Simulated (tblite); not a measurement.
# Run report: BSi2H5SO3, geometry relaxation (part 1 of 2)

The run: geometry relaxation of BSi2H5SO3, multiplicity 3. Method and program: GFN2-xTB geometry optimisation, gas phase (tblite 0.8.0).

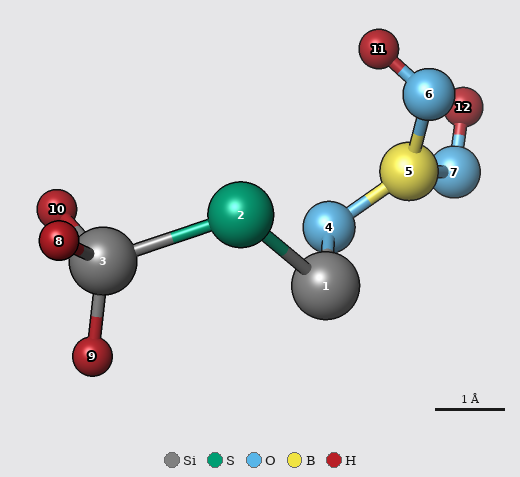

**Figure 1.** The structure as given in the input (ball-and-stick view, seen at a tilt; atoms are numbered from 1 in the order of the input).

## Input file
```
{"job": {"kind": "relax", "xc": "GFN2-xTB", "basis": "xTB"}, "charge": 0, "multiplicity": 3}
Si    -0.256129    -0.883658     1.064817
S     -1.497590     0.819852     0.650955
Si    -3.155402     0.296244    -0.587104
O      0.995515    -1.010733    -0.116977
B      2.258950    -0.471211     0.317579
O      2.435742     0.945369     0.645855
O      3.462989    -1.230714     0.008283
H     -4.222323     1.297035    -0.372933
H     -3.683486    -1.023996    -0.365606
H     -2.708411     0.368390    -1.983546
H      2.209157     1.521037    -0.130974
H      4.146207    -0.634104    -0.450318
```

The first line tells a small driver script what to run in tblite; the rest is the geometry in Å.

Run as:
```bash
OMP_NUM_THREADS=1 python <driver script> task.json out
```

## Output
```
step      E/eV     max force
  0    -618.83302    3.100
  1    -619.28507    2.361
  2    -619.64063    1.715
  3    -619.69843    0.780
  4    -619.76414    0.615
  5    -619.83901    1.112
  6    -619.90063    1.205
  7    -619.97669    0.905
  8    -620.03739    0.778
  9    -620.08438    0.590
 10    -620.11752    0.505
 11    -620.13966    0.581
 12    -620.17134    1.048
 13    -620.19558    1.327
 14    -620.26354    1.204
 15    -620.31240    0.810
 16    -620.33662    0.221
 17    -620.33913    0.335
 18    -620.34159    0.190
 19    -620.34576    0.123
 20    -620.34834    0.134
 21    -620.35048    0.107
 22    -620.35152    0.092
 23    -620.35229    0.061
 24    -620.35274    0.048
 25    -620.35305    0.042
 26    -620.35332    0.047
 27    -620.35363    0.069
 28    -620.35410    0.079
 29    -620.35484    0.069
 30    -620.35576    0.083
 31    -620.35665    0.083
 32    -620.35745    0.131
 33    -620.35838    0.164
 34    -620.35945    0.152
 35    -620.36037    0.091
 36    -620.36101    0.079
 37    -620.36145    0.066
 38    -620.36180    0.062
 39    -620.36222    0.066
 40    -620.36263    0.057
 41    -620.36294    0.059
 42    -620.36317    0.045
 43    -620.36340    0.056
 44    -620.36368    0.060
 45    -620.36401    0.052
 46    -620.36439    0.064
 47    -620.36486    0.074
 48    -620.36542    0.077
 49    -620.36597    0.083
 50    -620.36634    0.058
 51    -620.36663    0.041
 52    -620.36708    0.069
 53    -620.36798    0.103
 54    -620.36986    0.142
 55    -620.37297    0.199
 56    -620.37574    0.164
 57    -620.37806    0.122
 58    -620.37897    0.099
 59    -620.37790    0.282
 60    -620.38010    0.087
 61    -620.38063    0.072
 62    -620.38262    0.054
 63    -620.38286    0.048
 64    -620.38305    0.048
 65    -620.38406    0.064
 66    -620.38509    0.095
 67    -620.38664    0.120
 68    -620.38755    0.109
 69    -620.38841    0.087
 70    -620.38959    0.104
 71    -620.39163    0.170
 72    -620.39493    0.213
 73    -620.39679    0.273
 74    -620.40414    0.193
 75    -620.40832    0.163
 76    -620.41241    0.146
 77    -620.41396    0.192
 78    -620.41659    0.153
 79    -620.41881    0.119
 80    -620.42067    0.123
 81    -620.42340    0.153
 82    -620.42491    0.111
 83    -620.42645    0.097
 84    -620.42779    0.071
 85    -620.42870    0.075
 86    -620.42910    0.059
 87    -620.42949    0.045
 88    -620.42972    0.038
 89    -620.42984    0.034
 90    -620.42993    0.030
 91    -620.43000    0.026
 92    -620.43010    0.029
 93    -620.43022    0.038
 94    -620.43038    0.038
 95    -620.43050    0.024
 96    -620.43059    0.026
 97    -620.43065    0.024
 98    -620.43071    0.023
 99    -620.43082    0.027
100    -620.43102    0.044
101    -620.43146    0.063
102    -620.43234    0.098
103    -620.43360    0.135
104    -620.43578    0.130
105    -620.43930    0.194
106    -620.43538    0.280
107    -620.44363    0.129
108    -620.44513    0.105
109    -620.44815    0.179
110    -620.44919    0.100
111    -620.45069    0.112
112    -620.45163    0.141
113    -620.45255    0.108
114    -620.45381    0.084
115    -620.45464    0.074
116    -620.45523    0.097
117    -620.45571    0.100
118    -620.45633    0.070
119    -620.45775    0.071
120    -620.45869    0.134
121    -620.45969    0.101
122    -620.46072    0.065
123    -620.46163    0.075
124    -620.46243    0.061
125    -620.46286    0.076
126    -620.46328    0.070
127    -620.46373    0.060
128    -620.46432    0.062
129    -620.46495    0.075
130    -620.46532    0.042
131    -620.46552    0.041
132    -620.46566    0.039
133    -620.46578    0.031
134    -620.46586    0.029
135    -620.46592    0.026
136    -620.46598    0.023
137    -620.46607    0.031
138    -620.46618    0.035
139    -620.46631    0.036
140    -620.46649    0.036
141    -620.46671    0.045
142    -620.46690    0.047
143    -620.46701    0.027
144    -620.46708    0.017
145    -620.46710    0.016
146    -620.46712    0.014
147    -620.46714    0.009
148    -620.46715    0.009
149    -620.46716    0.009
150    -620.46717    0.011
151    -620.46719    0.015
152    -620.46722    0.021
153    -620.46728    0.027
154    -620.46738    0.031
155    -620.46754    0.033
156    -620.46776    0.046
157    -620.46805    0.063
158    -620.46842    0.070
159    -620.46892    0.075
160    -620.46956    0.083
161    -620.47022    0.072
162    -620.47072    0.047
163    -620.47102    0.042
164    -620.47115    0.038
165    -620.47128    0.028
166    -620.47134    0.018
167    -620.47137    0.010
168    -620.47137    0.007
```

## Trajectory as extended XYZ (Å, eV, eV/Å), 25 frames, from step=0 to step=168
```
12
Properties=species:S:1:pos:R:3:forces:R:3 step=0 energy=-618.83302
Si   -0.2561   -0.8837    1.0648    0.9760  -0.4030  -1.0210
S    -1.4976    0.8199    0.6510   -0.0510   0.5010   0.3640
Si   -3.1554    0.2962   -0.5871   -0.7270   0.3310  -0.9060
O     0.9955   -1.0107   -0.1170    1.4990   1.0540   2.5000
B     2.2589   -0.4712    0.3176    0.6280   0.1650  -2.1150
O     2.4357    0.9454    0.6459   -0.5790  -1.4650  -1.6770
O     3.4630   -1.2307    0.0083   -1.0170   2.3750  -0.4870
H    -4.2223    1.2970   -0.3729    0.4390  -0.1840   0.0960
H    -3.6835   -1.0240   -0.3656    0.0470  -0.3400   0.3000
H    -2.7084    0.3684   -1.9835    0.0380   0.0450   0.1700
H     2.2092    1.5210   -0.1310    0.0820  -0.8320   1.3660
H     4.1462   -0.6341   -0.4503   -1.3340  -1.2490   1.4100
12
Properties=species:S:1:pos:R:3:forces:R:3 step=7 energy=-619.97669
Si   -0.3161   -0.9112    0.9606    0.1420  -0.2160  -0.0800
S    -1.5645    0.8338    0.6833   -0.1310   0.1030  -0.0180
Si   -3.1985    0.2887   -0.6559   -0.0540   0.1230  -0.0800
O     1.1135   -1.0156    0.1798   -0.1750   0.2880  -0.0830
B     2.3143   -0.4090    0.1011   -0.1530  -0.3890   0.7650
O     2.5089    0.9021    0.5095    0.1800  -0.0280  -0.8860
O     3.3633   -1.2285   -0.1631    0.2980   0.7900  -0.2300
H    -4.1859    1.3229   -0.3420    0.1290  -0.1430  -0.0950
H    -3.6426   -1.0551   -0.2945    0.0840   0.1120  -0.0120
H    -2.6791    0.3845   -2.0250   -0.1000  -0.0370   0.1910
H     2.1007    1.5862   -0.0270   -0.1210  -0.1920   0.4230
H     4.1711   -0.7053   -0.2467   -0.1000  -0.4090   0.1040
12
Properties=species:S:1:pos:R:3:forces:R:3 step=14 energy=-620.26354
Si   -0.3836   -0.9842    0.8954    0.2390  -0.0020  -0.1210
S    -1.6054    0.8391    0.7030    0.1250   0.0110   0.0910
Si   -3.1868    0.3029   -0.6543   -0.1170   0.1110  -0.1050
O     1.1200   -0.9172    0.2888    0.0480   0.2990   0.0650
B     2.3513   -0.3851    0.1224   -0.2150  -0.4720  -0.3340
O     2.6495    0.9345    0.1832    0.1730   0.1070  -0.0240
O     3.3573   -1.2230   -0.2342    1.0710   0.2680   0.4800
H    -4.1840    1.3281   -0.3698    0.0310  -0.0660  -0.0520
H    -3.6000   -1.0364   -0.2722   -0.0340  -0.0410   0.0130
H    -2.6908    0.3754   -2.0247    0.0050  -0.0140   0.0730
H     1.9244    1.5427    0.1976   -0.3750   0.2920   0.2080
H     4.2334   -0.7833   -0.1551   -0.9520  -0.4950  -0.2920
12
Properties=species:S:1:pos:R:3:forces:R:3 step=21 energy=-620.35048
Si   -0.3666   -0.9965    0.8692   -0.0010  -0.0070  -0.0460
S    -1.5940    0.8270    0.7114    0.0060   0.0000   0.0350
Si   -3.1893    0.3105   -0.6512    0.0390   0.0170   0.0130
O     1.1235   -0.8508    0.2719    0.0100  -0.0740   0.0270
B     2.3682   -0.3838    0.0977   -0.0520   0.0440  -0.0170
O     2.6265    0.9576    0.1049    0.0990   0.0410  -0.0070
O     3.3851   -1.2545   -0.1186   -0.0300   0.0620   0.0460
H    -4.1917    1.3258   -0.3862   -0.0330   0.0430   0.0020
H    -3.6044   -1.0272   -0.2696   -0.0460  -0.0690   0.0260
H    -2.6813    0.3720   -2.0112    0.0430   0.0010  -0.0430
H     1.8803    1.5277    0.2856   -0.0210  -0.0230  -0.0090
H     4.2287   -0.8142   -0.2239   -0.0140  -0.0350  -0.0280
12
Properties=species:S:1:pos:R:3:forces:R:3 step=28 energy=-620.35410
Si   -0.3715   -1.0032    0.8441    0.0050  -0.0150  -0.0300
S    -1.5971    0.8229    0.7248   -0.0300  -0.0160  -0.0030
Si   -3.1880    0.3084   -0.6497    0.0510   0.0290   0.0280
O     1.1310   -0.8570    0.2801   -0.0140   0.0360   0.0340
B     2.3686   -0.3719    0.1022   -0.0180  -0.0200  -0.0020
O     2.6271    0.9699    0.0941    0.0370  -0.0460   0.0050
O     3.3812   -1.2483   -0.0974    0.0030  -0.0370  -0.0170
H    -4.1892    1.3289   -0.3922   -0.0160   0.0250  -0.0070
H    -3.6164   -1.0264   -0.2646   -0.0250  -0.0310   0.0100
H    -2.6651    0.3705   -2.0061    0.0250  -0.0100  -0.0030
H     1.8769    1.5284    0.2872   -0.0520   0.0570  -0.0140
H     4.2276   -0.8286   -0.2424    0.0340   0.0270  -0.0010
12
Properties=species:S:1:pos:R:3:forces:R:3 step=35 energy=-620.36037
Si   -0.4039   -1.0488    0.7422   -0.0200   0.0160   0.0020
S    -1.6178    0.8027    0.7815   -0.0140  -0.0680  -0.0150
Si   -3.1741    0.3077   -0.6302   -0.0310   0.0210  -0.0360
O     1.1410   -0.8310    0.3533   -0.0050  -0.0080  -0.0170
B     2.3731   -0.3636    0.1194    0.0040   0.0310   0.0050
O     2.6272    0.9799    0.0852   -0.0300   0.0510  -0.0220
O     3.3809   -1.2440   -0.0978   -0.0030  -0.0200   0.0010
H    -4.1759    1.3476   -0.4263    0.0520  -0.0270  -0.0100
H    -3.6644   -1.0146   -0.2565    0.0230   0.0460   0.0030
H    -2.5997    0.3482   -1.9708   -0.0040  -0.0160   0.0710
H     1.8696    1.5438    0.2470    0.0730  -0.0550   0.0020
H     4.2292   -0.8345   -0.2668   -0.0440   0.0290   0.0170
12
Properties=species:S:1:pos:R:3:forces:R:3 step=42 energy=-620.36317
Si   -0.4143   -1.0702    0.6911   -0.0170  -0.0220   0.0210
S    -1.6341    0.7685    0.8091    0.0200   0.0080   0.0400
Si   -3.1733    0.3092   -0.6258   -0.0130  -0.0060  -0.0200
O     1.1417   -0.8129    0.3848   -0.0160   0.0040  -0.0310
B     2.3708   -0.3567    0.1220    0.0060   0.0120   0.0100
O     2.6323    0.9848    0.0645   -0.0140   0.0050  -0.0110
O     3.3733   -1.2435   -0.0939    0.0060  -0.0050  -0.0040
H    -4.1606    1.3637   -0.4448    0.0210   0.0040  -0.0060
H    -3.6837   -1.0012   -0.2474   -0.0190  -0.0060  -0.0050
H    -2.5595    0.3299   -1.9452   -0.0040  -0.0090  -0.0050
H     1.8775    1.5469    0.2362    0.0260   0.0150   0.0060
H     4.2153   -0.8251   -0.2705    0.0030   0.0000   0.0040
12
Properties=species:S:1:pos:R:3:forces:R:3 step=49 energy=-620.36597
Si   -0.4204   -1.0974    0.7064    0.0830   0.0070  -0.0020
S    -1.6459    0.7336    0.8414   -0.0040   0.0070   0.0210
Si   -3.1673    0.3050   -0.6236   -0.0120  -0.0310  -0.0030
O     1.1204   -0.8005    0.3476   -0.0180   0.0270   0.0010
B     2.3591   -0.3532    0.1140   -0.0300   0.0020  -0.0170
O     2.6426    0.9838    0.0529   -0.0050   0.0070   0.0240
O     3.3656   -1.2410   -0.0875   -0.0110   0.0140  -0.0140
H    -4.1288    1.3852   -0.4594    0.0060   0.0040  -0.0040
H    -3.7116   -0.9944   -0.2485   -0.0140   0.0200  -0.0130
H    -2.5405    0.3055   -1.9372    0.0090  -0.0050   0.0060
H     1.9120    1.5727    0.2359   -0.0240  -0.0080  -0.0090
H     4.2000   -0.8058   -0.2620    0.0200  -0.0430   0.0090
12
Properties=species:S:1:pos:R:3:forces:R:3 step=56 energy=-620.37574
Si   -0.3805   -1.1840    0.7309   -0.0180   0.0620   0.0080
S    -1.7211    0.5523    1.0138   -0.0830  -0.0890  -0.1100
Si   -3.1377    0.2693   -0.5978    0.0170   0.0990   0.0650
O     1.0618   -0.6671    0.2343   -0.0500   0.0070   0.0040
B     2.3305   -0.2891    0.0594    0.1110   0.0040  -0.0020
O     2.6714    1.0358    0.0372    0.0520  -0.0380   0.0060
O     3.2974   -1.2277   -0.1131    0.0560   0.0550   0.0140
H    -3.9689    1.4642   -0.5491   -0.0060  -0.0020   0.0350
H    -3.8886   -0.9351   -0.2770    0.0180  -0.0380   0.0100
H    -2.4132    0.1864   -1.8554    0.0660  -0.0310  -0.0020
H     1.9565    1.6469    0.2071   -0.0290  -0.0040  -0.0140
H     4.1776   -0.8584   -0.2102   -0.1340  -0.0270  -0.0140
12
Properties=species:S:1:pos:R:3:forces:R:3 step=63 energy=-620.38286
Si   -0.3525   -1.2215    0.7180   -0.0180   0.0050   0.0100
S    -1.7919    0.4002    1.1041   -0.0120   0.0050   0.0170
Si   -3.1294    0.2600   -0.5846    0.0130   0.0040   0.0110
O     1.0225   -0.5723    0.1772    0.0260   0.0240   0.0200
B     2.3146   -0.2508    0.0411    0.0150  -0.0030   0.0060
O     2.7009    1.0603    0.0318   -0.0090   0.0130  -0.0160
O     3.2508   -1.2217   -0.1067   -0.0160  -0.0020   0.0020
H    -3.8678    1.5137   -0.5957    0.0000   0.0080   0.0370
H    -3.9844   -0.8822   -0.2976   -0.0090  -0.0310  -0.0360
H    -2.3057    0.0973   -1.7715    0.0030  -0.0110  -0.0370
H     1.9899    1.6862    0.1673    0.0290   0.0010  -0.0090
H     4.1381   -0.8758   -0.2033   -0.0220  -0.0130  -0.0050
12
Properties=species:S:1:pos:R:3:forces:R:3 step=70 energy=-620.38959
Si   -0.3420   -1.2151    0.7317    0.0640   0.0160   0.0070
S    -1.8584    0.3228    1.1625    0.0490  -0.0490  -0.0290
Si   -3.1165    0.2473   -0.5891   -0.0730  -0.0250   0.0700
O     1.0031   -0.4877    0.1978   -0.0200   0.0000   0.0550
B     2.3062   -0.2216    0.0399   -0.0030  -0.0160  -0.0140
O     2.7344    1.0765   -0.0039   -0.0400   0.0060   0.0070
O     3.2060   -1.2297   -0.0997   -0.0560   0.0520   0.0150
H    -3.8061    1.5302   -0.5469    0.0080  -0.0480  -0.0550
H    -4.0162   -0.8818   -0.3813    0.0060   0.0270  -0.0110
H    -2.2701    0.0455   -1.7547    0.0150   0.0750  -0.0130
H     2.0415    1.7229    0.1356    0.0710  -0.0210  -0.0260
H     4.1034   -0.9158   -0.2119   -0.0210  -0.0170  -0.0060
```

Timing: the GFN2-xTB geometry optimisation behind this (12 atoms in its input) needed 5.4 s of wall time on one thread of Arm Neoverse V1. The host was shared with other jobs, which can slow a run.
